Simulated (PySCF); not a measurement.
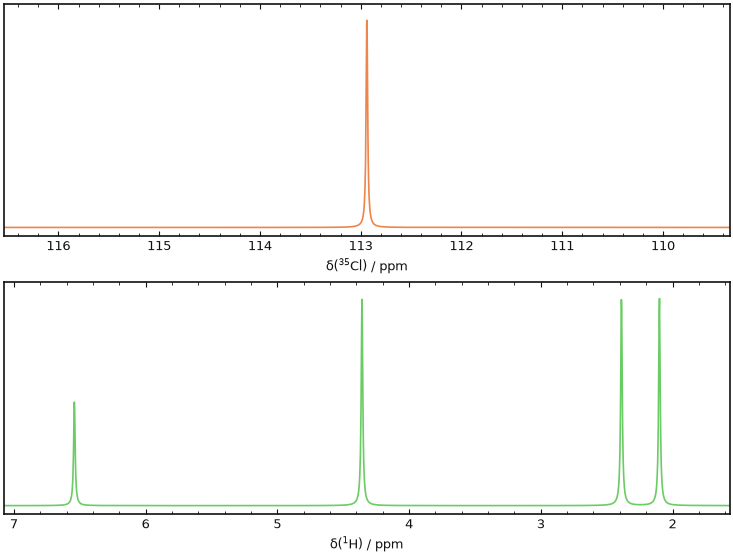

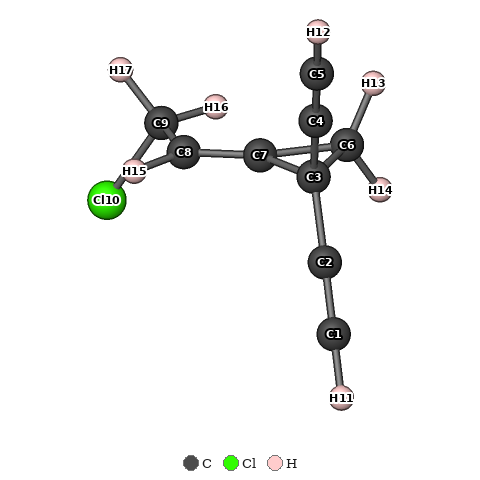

Spectrum and numbered structure of C₉H₇Cl, SMILES C#CC1(C#C)C/C1=C\CCl. GIAO shifts, PBE0/pcSseg-1 (IEF-PCM acetone) in PySCF 2.14.0, at a PBE0-D3(BJ)/def2-SVP geometry (no frequency check), against HCl for ³⁵Cl and TMS for ¹H computed at the same level (Cl: the usual scale starts at aqueous chloride instead). fully decoupled, line heights follow the number of nuclei, widths are arbitrary (no quadrupolar broadening); values of one conformer, averaged over nuclei that symmetry or rotation about single bonds exchange, these motions taken as fast; other conformers aren't averaged in.

### Where does the ³⁵Cl line lie?

At 112.9 ppm (Cl10).

### Which ¹H nuclei are the least shielded, and which the most?

Least shielded: H15 at 6.54 ppm. Most shielded: H13 and H14 at 2.10 ppm.

The PBE0/pcSseg-1 NMR shielding run behind this (17 atoms in its input) took 30 s on one thread of Intel Xeon 6975P-C, with a peak memory of 1.1 GiB. The host was shared, so the time is rough.
